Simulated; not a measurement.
# C: geometry relaxation

C (slab, 6 atoms in the cell), set up with DFT, PBEsol, plane waves, PAW.

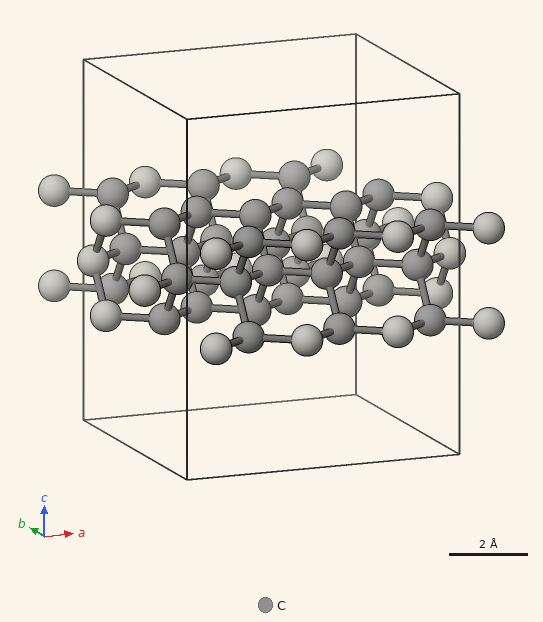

The input geometry (ball-and-stick view of the 3 × 2 repeat of the cell, with the vacuum cut short, seen slightly off an axis; neighbours outside the cell are drawn fainter). Near neighbours in the crystal (not all of them lie inside the picture): C has 3 C at 1.54 Å; C has 4 C at 1.54 Å.

### What the run reported

| quantity | value |
| --- | --- |
| outcome | refused by the program |
| hardware | 2 threads of Arm Neoverse V1, 24 GiB of memory available, shared host |

### Diagnosis

A setting was made wrong on purpose: a misspelt key (`hamiltonian.pseudopotentials`). The program refused the input: “YAML parse error: error: line 20 column 3: unknown field `Pseudopotentials`, expected one of xc, dispersion, noncollinear_xc, pseudopotentials, hubbard, deformation_potential_offset, integrals --> <input>:20:3 | 18 | hamiltonian: 19 | xc: pbesol 20 | Pseudopotentials: { kind: paw } | ^ unknown field …”

### Input
```yaml
crystal:
  lattice:
    - [2.5129203137, 0.0, 0.0]
    - [0.0, 3.5538059888, 0.0]
    - [0.0, 0.0, 18.5129]
  atoms:
    - { symbol: C, position: [0.75, 0.125, 0.4321305599] }
    - { symbol: C, position: [0.25, 0.875, 0.4321305599] }
    - { symbol: C, position: [0.25, 0.625, 0.5] }
    - { symbol: C, position: [0.75, 0.375, 0.5] }
    - { symbol: C, position: [0.75, 0.125, 0.5678694401] }
    - { symbol: C, position: [0.25, 0.875, 0.5678694401] }
kpoints:
  mp_grid: { grid: [12, 9, 1] }
scf:
  occupations: { method: fermi_dirac, width: 0.02 }
  max_iter: 60
hamiltonian:
  xc: pbesol
  Pseudopotentials: { kind: paw }
output:
  forces: true
  stress: true
  eigenvalues: true
relax:
  f_tol: 0.01
  max_steps: 40
efield:
  axis: 3
  amplitude: 0
  dipole_correction: true
```

Run as:
```bash
dft run input.yaml --threads 2 --pin off --max-ram 4096MiB --backend cpu --events-out ev --progress --plain --runs-dir out
```

### What the program printed
```
Error: YAML parse error: error: line 20 column 3: unknown field `Pseudopotentials`, expected one of xc, dispersion, noncollinear_xc, pseudopotentials, hubbard, deformation_potential_offset, integrals
  --> <input>:20:3
   |
18 | hamiltonian:
19 |   xc: pbesol
20 |   Pseudopotentials: { kind: paw }
   |   ^ unknown field `Pseudopotentials`, expected one of xc, dispersion, noncollinear_xc, pseudopotentials, hubbard, deformation_potential_offset, integrals
21 | output:
22 |   forces: true
   |
```

Cost: the run behind this (6 atoms in its input) lasted 0.02 s of wall time on 2 threads of Arm Neoverse V1. The machine was shared, so the time is rough. The program was a development build.
